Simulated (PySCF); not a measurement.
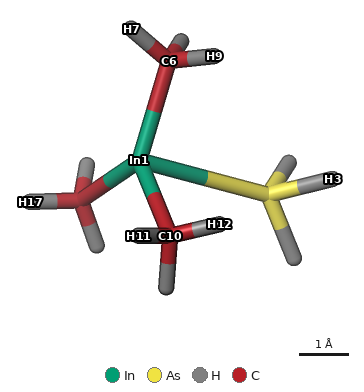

Starting structure of C₃H₁₂AsIn. The picture is a stick view, seen at a tilt.

The start comes from GFN2-xTB. Its atoms were then displaced at random by about 0.03 Å.

All numbers below come from PBE0-D3(BJ)/def2-SVP geometry optimisation, gas phase in PySCF.

```xyz
17

In    0.0651   -0.0666   -0.9021
As   -0.0148   -0.0166    2.2648
H     0.6936    0.9957    3.0613
H     0.6486   -1.0805    3.1377
H    -1.1643    0.1174    3.1801
C     2.2309    0.0036   -0.8962
H     2.6947   -0.1577   -1.8824
H     2.6230   -0.8170   -0.2691
H     2.6176    0.9412   -0.4217
C    -1.1588    1.9187   -0.8455
H    -1.2722    2.3698   -1.8351
H    -0.6343    2.6401   -0.1948
H    -2.2357    1.7597   -0.5164
C    -1.1700   -1.9121   -0.9467
H    -2.0042   -1.8688   -0.3146
H    -0.4886   -2.6881   -0.5827
H    -1.4594   -2.1395   -1.9764
```

Question: Predict the outcome.

Answer: The atom that moves furthest after the best rigid fit is H7 (0.25 Å). By element the largest moves are H 0.25 Å, In 0.22 Å, C 0.08 Å, As 0.05 Å. Among the contacts that change: In1–As2 3.168 → 3.002 Å, In1–C10 2.333 → 2.183 Å, C14–H15 1.048 → 1.101 Å, As2–H3 1.470 → 1.516 Å. Bond angles that change, for instance: In1–C14–H16 103.7° → 111.7°, H3–As2–H4 87.7° → 95.3°, In1–As2–H5 129.9° → 122.8°. After 7 geometry steps the energy has fallen by 9.69 kcal/mol.

Step by step:

```json
{"step": "0", "E − E(0), kcal/mol": "0.00"}
{"step": "1", "E − E(0), kcal/mol": "-8.35"}
{"step": "2", "E − E(0), kcal/mol": "-9.27"}
{"step": "3", "E − E(0), kcal/mol": "-9.56"}
{"step": "4", "E − E(0), kcal/mol": "-9.62"}
{"step": "5", "E − E(0), kcal/mol": "-9.67"}
{"step": "6", "E − E(0), kcal/mol": "-9.68"}
{"step": "7", "E − E(0), kcal/mol": "-9.69"}
```

The structure at the end:

```xyz
17

In   -0.0115   -0.0053   -0.7013
As    0.0157   -0.0196    2.3010
H     0.7464    1.0886    3.0337
H     0.6330   -1.1486    3.1032
H    -1.2478    0.0715    3.1346
C     2.1662    0.0112   -0.8532
H     2.4617   -0.0872   -1.9102
H     2.6136   -0.8325   -0.3054
H     2.5949    0.9492   -0.4696
C    -1.1113    1.8760   -0.8297
H    -1.1432    2.2115   -1.8789
H    -0.6241    2.6696   -0.2429
H    -2.1491    1.7636   -0.4818
C    -1.0949   -1.8865   -0.9201
H    -2.0420   -1.8698   -0.3594
H    -0.4959   -2.7437   -0.5778
H    -1.3403   -2.0487   -1.9819
```

The end point in the same view:

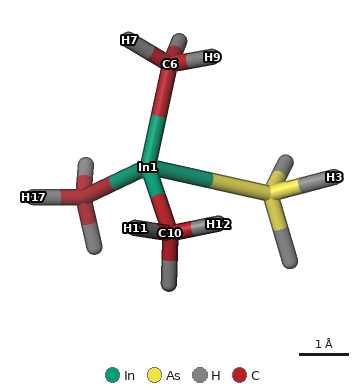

Cost: the PBE0-D3(BJ)/def2-SVP geometry optimisation behind this (17 atoms in its input) needed 82 s on one thread of Intel Xeon 6975P-C, with a peak memory of 0.66 GiB. The host was shared with other jobs.
